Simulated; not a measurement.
# Counting the atoms in a cell of Hf₄CN₃

Hf₄CN₃ (space group Pm3̄m, No. 221); a = 4.528 Å. The picture shows the structure after relaxing cell and atoms with PBEsol.

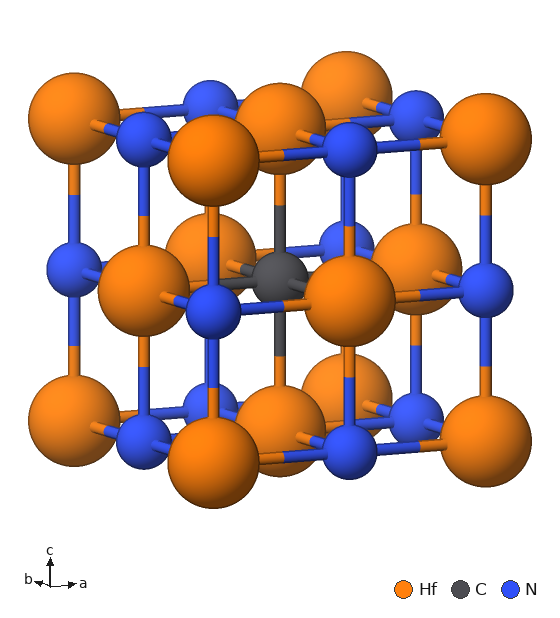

The picture shows more atoms than one cell owns: a corner is shared by eight cells, an edge by four and a face by two. That gives:

| element | place | drawn | share of each | atoms |
| --- | --- | --- | --- | --- |
| Hf | at a corner | 8 | 1/8 | 1 |
| Hf | on a face | 6 | 1/2 | 3 |
| C | inside | 1 | 1 | 1 |
| N | on an edge | 12 | 1/4 | 3 |

So the cell holds 4 Hf, 1 C and 3 N, which is one formula unit of Hf₄CN₃.

Its volume is 92.87 Å³ and the atoms in it weigh 767.99 u, so the density is 767.99 × 1.6605 / 92.87 = 13.73 g/cm³.

This arrangement was built for the calculation; it isn't taken from a measured crystal.

The run (cell relaxation, PBEsol, Hf4CN3, 8 atoms, k-mesh 10×10×10, cutoff 420 eV) took 26 s on 4 threads of Arm Neoverse V2, shared host.
